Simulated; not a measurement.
# TiGa2: what a guessed cell relaxes into, part 2 of 2

Aim: relax a trial structure of TiGa2 and see where it ends.

DFT PBE, scalar-relativistic, plane waves, PAW. The steps go on from the part before.

### Step 4. Spin check on a coarse mesh

File input.yaml:

```yaml
crystal:
  lattice:
    - [3.5534334711, 0.0, 0.0]
    - [0.0, 3.5534334711, 0.0]
    - [0.0, 0.0, 5.0878213602]
  atoms:
    - { symbol: Ti, position: [0.5, 0.5, 0.5], spin: 1.0 }
    - { symbol: Ga, position: [0.0, 0.0, 0.0] }
    - { symbol: Ga, position: [0.5, 0.5, 0.0] }
basis:
  ecutwfc: 420
kpoints:
  mp_grid: { grid: [6, 6, 4] }
hamiltonian:
  xc: pbe
scf:
  occupations: { method: gaussian, width: 0.1 }
  lower_state_search: "off"
output:
  forces: true
  stress: true
  eigenvalues: true
  populations: true
magnetization:
  spin_polarized: true
```

On the command line:

```console
$ dft run input.yaml --threads 1 --pin off --max-ram 2560MiB --backend cpu --events-out ev --progress --plain --runs-dir out
```

Log, cut to the lines that bear on the results:

```text
[...]
SCF converged after 23 iterations
Magnetization: 1.2793 μB (19.6397 up, 18.3603 down)
Absolute magnetization: 1.3009 μB (∫|ρ↑−ρ↓|, with the PAW one-centre terms)
Spin contamination: 0.0211 ħ² per cell (⟨S²⟩ above its minimum at these occupations)
Per-site moments (μB) at R_I (Å): [(0.8406777225386356, 1.0493631555412501), (0.003835925570405018, 1.0364709728629005), (0.028634991933285732, 1.0364709728629005)]
Free energy (F): -10063.800187 eV
[...]
E sigma→0 (E₀):  -10063.792045 eV
Entropy (-TS):   -0.016284 eV (-5.428 meV/atom)
Fermi energy:    8.926839 eV
[...]
--- Forces (eV/Å), atoms counted from 1 ---
  atom   1  Ti     0.00000000    -0.00000000     0.00000000
  atom   2  Ga    -0.00000000    -0.00000000     0.00000000
  atom   3  Ga     0.00000000     0.00000000     0.00000000
[...]
--- Stress (GPa, compression-positive) ---
        1.425832       0.000000       0.000000
        0.000000       1.425832       0.000000
        0.000000       0.000000      -0.079415
  P = ⅓ Tr σ = 0.9241 GPa (9.241 kbar)
--- Band table (eV; the first three rows and the last of 60) ---
  k-point 0 ↑: bands = ["-48.9151", "-25.2460", "-25.2460", "-25.0075", "-6.4507", "-6.2716", "-6.1744", "-5.9945", "-5.9945", "-5.6903", "-5.6617", "-5.6617", "-5.5722", "-5.3615", "-1.3820", "6.3246", "6.8330", "7.8989", "9.3835", "9.4870", "9.4870", "9.5998", "9.5998", "9.9629"]
[...]
--- Löwdin populations: 3 sites ---
  site symbol       q [e]    m [muB]
     0     Ti     11.2076     1.1996
     1     Ga     13.2451     0.0004
     2     Ga     13.4347     0.0538
  spilling = 0.002963 (of n_electrons = 38.000000)
```

Wall time 5.7 s (1 thread of Intel Xeon 6975P-C (Granite Rapids), shared host); peak memory 0.45 GiB.

Site by site:

```csv
atom,moment in the atom's sphere (μB),Löwdin electrons
Ti1,0.84,11.21
Ga2,0.00,13.25
Ga3,0.03,13.43
```

The same cell is solved with trial moments on Ti. The largest site moment that stays is 0.84 μB and the cell's total 1.28 μB. The workflow keeps spin only above 0.25 μB on a site, so spin is kept from here on.

### Step 5. Final relaxation

The end of the coarse run is made exact in the group found at a tolerance of 0.06 Å and reduced to its primitive cell.

File input.yaml:

```yaml
crystal:
  lattice:
    - [3.5534334711, 0.0, 0.0]
    - [0.0, 3.5534334711, 0.0]
    - [0.0, 0.0, 5.0878213602]
  atoms:
    - { symbol: Ti, position: [0.5, 0.5, 0.5], spin: 0.92 }
    - { symbol: Ga, position: [0.0, 0.0, 0.0] }
    - { symbol: Ga, position: [0.5, 0.5, 0.0] }
basis:
  ecutwfc: 420
kpoints:
  mp_grid: { grid: [14, 14, 10] }
hamiltonian:
  xc: pbe
scf:
  occupations: { method: gaussian, width: 0.1 }
output:
  forces: true
  stress: true
  eigenvalues: true
  populations: true
  write_density: true
  write_potential: true
  elf: true
  volumetric_format: npy
magnetization:
  spin_polarized: true
relax:
  adjacent_minimum: "off"
  f_tol: 0.01
  max_steps: 80
  cell: { stress_tol: 0.05 }
```

On the command line:

```console
$ dft run input.yaml --threads 1 --pin off --max-ram 2560MiB --backend cpu --events-out ev --progress --plain --runs-dir out
```

Log, cut to the lines that bear on the results:

```text
Warning: RAYON_NUM_THREADS=1 ignored (pool sized by the plan → 1); use --threads N
[...]
Pseudopotentials: kind: paw
Pseudopotential: Ti, paw, valence charge 12, recommended cutoff 420 eV (normal), Ti.paw
Pseudopotential: Ga, paw, valence charge 13, recommended cutoff 420 eV (normal), Ga.paw
Functional definition: PBE
[...]
Crystal: 3 atoms, lattice volume = 64.243 Å³
Basis set: ecut = 420 eV, 1253 PW (Γ), exchange–correlation on 48×48×72 points (8 copies of the dense FFT grid, shifted against one another)
Bands: 24, of which v1, the nominal top of the filled ones, is band 19 counted from 1 (18 counted from 0)
Symmetry: 16 space group operations
Space group: P4/mmm (ITA 123), of the structure as read, at distance tolerance 4.0e-5 Å
Magnetic group: BNS 123.339 (UNI 999), of the structure as read, at distance tolerance 4.0e-5 Å
k-points: 216 of 1960
[...]
Starting moments: Σ|m| = 0.92 μB on 1 of 3 sites
[...]
        0.000000       0.015588       0.000000
        0.000000       0.000000       0.005847
  P = ⅓ Tr σ = 0.0123 GPa (0.123 kbar)
--- Band table (eV; the first three rows and the last of 432) ---
[... band rows left out ...]
[...]
--- Relaxed structure (3 steps of the walk, 3 accepted, 1 SCFs on fresh bases) ---
  F+E_penalty+E_count = -10063.79537883 eV   max|allowed force component| = 5.785e-29 eV/Å   (the final SCF, on the basis selected at the relaxed cell)
  cell:  # Å, volume = 65.2038 Å³
    - [3.5867651165277463, 0.0, 0.0]
    - [0.0, 3.5867651165277463, 0.0]
    - [0.0, 0.0, 5.068358787764429]
  atoms:
    - { symbol: Ti, position: [0.49999999999999994, 0.49999999999999994, 0.5] }
    - { symbol: Ga, position: [-1.0707613717357059e-35, -2.872492017271525e-37, 0.0] }
    - { symbol: Ga, position: [0.49999999999999994, 0.49999999999999994, 0.0] }
--- Löwdin populations: 3 sites ---
  site symbol       q [e]    m [muB]
     0     Ti     11.2024     1.1451
     1     Ga     13.2478    -0.0322
     2     Ga     13.4379     0.0107
  spilling = 0.002944 (of n_electrons = 38.000000)
```

Run time: 84 s. Hardware: 1 thread of Intel Xeon 6975P-C (Granite Rapids), shared host; peak memory 0.82 GiB.

Relaxation path:

| step | E - E(step 1) (eV/cell) | largest force component (eV/Å) | pressure (GPa) | volume (Å³) |
| --- | --- | --- | --- | --- |
| 1 | 0.0000 | 0.0000 | 0.82 | 64.24 |
| 2 | -0.0056 | 0.0000 | 0.21 | 64.96 |
| 3 | -0.0059 | 0.0000 | 0.01 | 65.20 |
| 4 | -0.0061 | 0.0000 | 0.01 | 65.20 |

Step 1 is the start. Step 4 repeats the geometry before it on a plane-wave basis chosen anew for that cell, so its energy need not be comparable with the rows above.

|  | before | after | change |
| --- | --- | --- | --- |
| a (Å) | 3.553 | 3.587 | +0.9 % |
| b (Å) | 3.553 | 3.587 | +0.9 % |
| c (Å) | 5.088 | 5.068 | -0.4 % |
| volume (Å³/atom) | 21.41 | 21.73 | +1.5 % |
| shortest distance (Å) | 2.513 | 2.534 | +0.9 % |
| space group (0.01 Å) | P4/mmm | P4/mmm | same |

Forces and stress were held to the start's 16 operations: a distortion of lower symmetry was not tested.

Site by site:

```csv
atom,moment in the atom's sphere (μB),Löwdin electrons
Ti1,0.78,11.20
Ga2,-0.01,13.25
Ga3,0.01,13.44
```

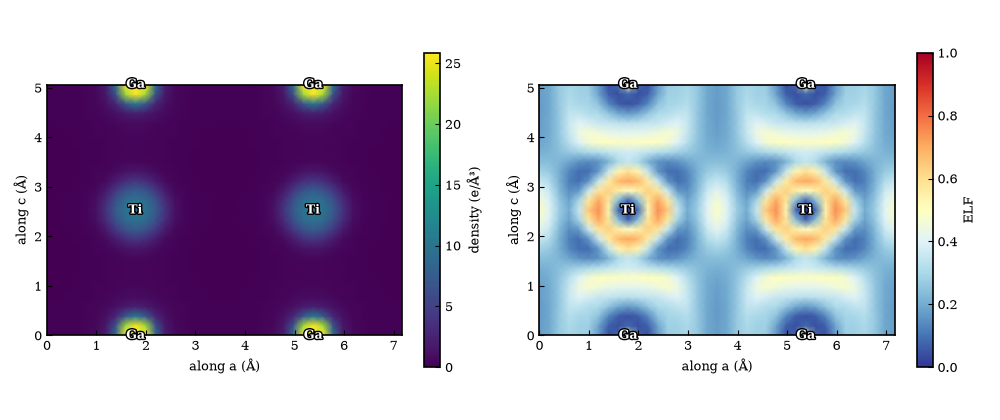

Density (left) and ELF (right) in a lattice plane of the grid's cell (edges 3.59 and 5.07 Å, at 0.500 of the third edge), which holds Ti and Ga. Only atoms in the plane are labelled; the density scale stops at 25.87 e/Å³. Both are smooth fields of the valence electrons: close to the nuclei they are not physical.

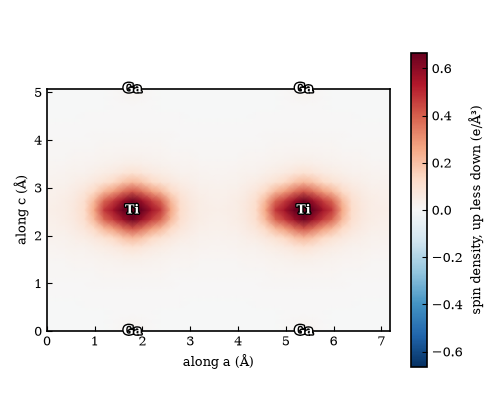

Spin density in a lattice plane of the grid's cell (edges 3.59 and 5.07 Å, at 0.500 of the third edge), which holds Ti and Ga.

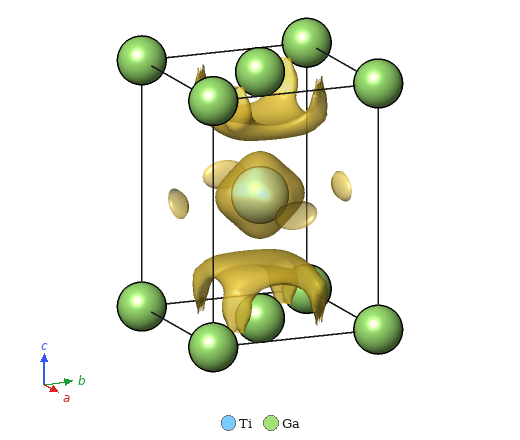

Surface of ELF = 0.44, drawn in one cell.

Outside the cores ELF peaks at 0.50 between the atoms, 1.3 Å from Ga.

### Step 6. Outcome

This closing draws on all 2 parts. Changes of volume or cell count from the first structure of part 1.

```
                              quantity                                                                      value
symmetry at the end (tolerance 0.05 Å)                                               space group P4/mmm (No. 123)
                     conventional cell  a = 3.587 Å, b = 3.587 Å, c = 5.068 Å, α = 90.00°, β = 90.00°, γ = 90.00°
                                volume                                                              21.73 Å³/atom
              energy over the elements                                                              +0.64 eV/atom
                       gap on the mesh                                                               none (metal)
                          total moment                                                               1.15 μB/cell
```

What this shows: The space group P4/mmm (No. 123) is kept, and the volume per atom grows by 9.3 % from the first guess. The formation energy is positive, so the separate elements lie lower. No finished test with a distortion of lower symmetry is shown, so the end may be a saddle point. Other magnetic orders were not searched.
